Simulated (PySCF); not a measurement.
## Atomic calculation for Bi

- system: Bi, configuration 1s2 2s2 2p6 3s2 3p6 3d10 4s2 4p6 4d10 4f14 5s2 5p6 5d10 6s2 6p2 7s1, multiplicity 4.
- method: unrestricted LDA, aug-cc-pwCVTZ-DK3, spin-free X2C-1e, Gaussian nucleus (PySCF)

**Key numbers**

```tsv
quantity	value
outcome	converged
total energy	−21520.2418 hartree
⟨S²⟩	3.751
⟨L²⟩	2.03
SCF iterations	8
hardware	1 CPU thread, shared host
CPU time	4.8 s (integrals apart)
```

**Remarks**

The driver held the occupations shell by shell, and empty p levels lie below the filled 7s. This is not the ground configuration of the species.

**Input**
```python
from pyscf import gto, scf, dft, mp, cc
import basis_set_exchange as bse
mol = gto.M(atom="Bi 0 0 0", charge=0, spin=3, symmetry="D2h",
            basis=gto.basis.parse(bse.get_basis("aug-cc-pwCVTZ-DK3", elements=["Bi"], fmt="nwchem")),
            nucmod="G")
mf = dft.UKS(mol, xc="LDA,VWN").sfx2c1e()
mf.irrep_nelec = {'Ag': (13, 12), 'B1g': (3, 3), 'B2g': (3, 3), 'B3g': (3, 3), 'Au': (1, 1), 'B1u': (7, 6), 'B2u': (7, 6), 'B3u': (6, 6)}
mf.kernel()
```

The script is an equivalent of what the driver set up; the driver started from orbitals of its own, so the log can be shorter than this script's would be, and it computed the properties (radii, ⟨L²⟩, response) afterwards. It held the occupations shell by shell, which the script's counts by irreducible representation don't always enforce.

**The program's output (extracts)**
```
damping factor = 0
level_shift factor = 0
DIIS = <class 'pyscf.scf.diis.CDIIS'>
diis_start_cycle = 1
diis_space = 10
diis_damp = 0
SCF conv_tol = 1e-09
SCF conv_tol_grad = None
number electrons alpha = 43  beta = 40
XC functionals = LDA,VWN
    P. A. M. Dirac.,  Math. Proc. Cambridge Philos. Soc. 26, 376 (1930)
    F. Bloch.,  Z. Phys. 57, 545 (1929)
    S. H. Vosko, L. Wilk, and M. Nusair.,  Can. J. Phys. 58, 1200 (1980)
cycle= 1 E= -21520.2383336714  delta_E= -0.0338  |g|= 0.276  |ddm|= 2.13
cycle= 2 E= -21520.238716121  delta_E= -0.000382  |g|= 0.227  |ddm|= 0.335
cycle= 3 E= -21520.2416453075  delta_E= -0.00293  |g|= 0.0271  |ddm|= 0.141
cycle= 4 E= -21520.2417575791  delta_E= -0.000112  |g|= 0.00188  |ddm|= 0.0582
cycle= 5 E= -21520.2417585776  delta_E= -9.99e-07  |g|= 9.95e-05  |ddm|= 0.00455
cycle= 6 E= -21520.2417585865  delta_E= -8.9e-09  |g|= 1.15e-05  |ddm|= 0.00151
cycle= 7 E= -21520.2417585875  delta_E= -1.03e-09  |g|= 9.93e-07  |ddm|= 0.000512
cycle= 8 E= -21520.2417585876  delta_E= -2.91e-11  |g|= 5.53e-08  |ddm|= 2.44e-05
converged SCF energy = -21520.2417585876  <S^2> = 3.7507655  2S+1 = 4.0003828
```

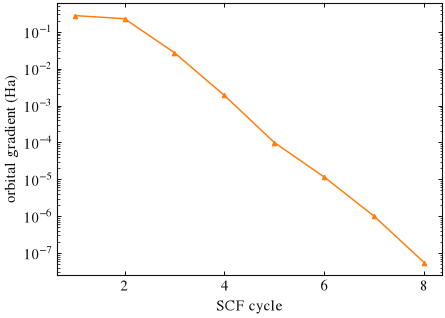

*Convergence: orbital gradient against the SCF cycle.*

The residual falls at every step. It goes from 0.28 to 5.5×10⁻⁸ in 8 steps.

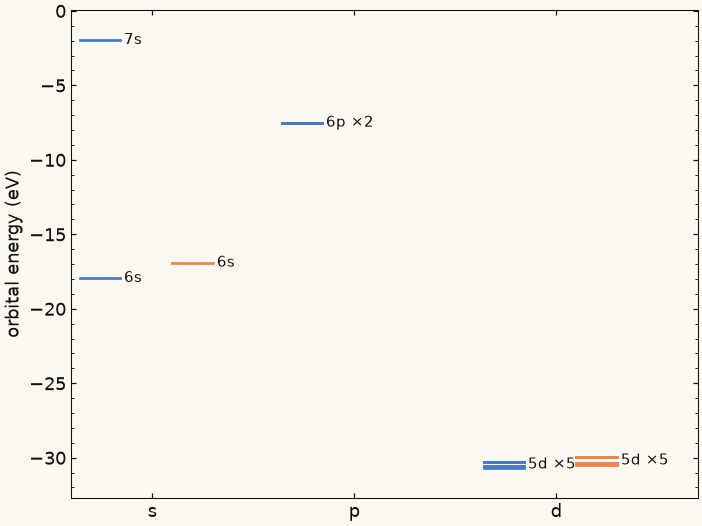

*Orbital energies of the mean field, from the top down to −30.7 eV, by angular momentum, α spin at the left of each column and β at the right; ×n counts the orbitals under one label. Empty levels that the record names by l alone aren't drawn.*

The highest filled orbital is 7s α at −1.98 eV, the lowest empty one p α at −7.73 eV.
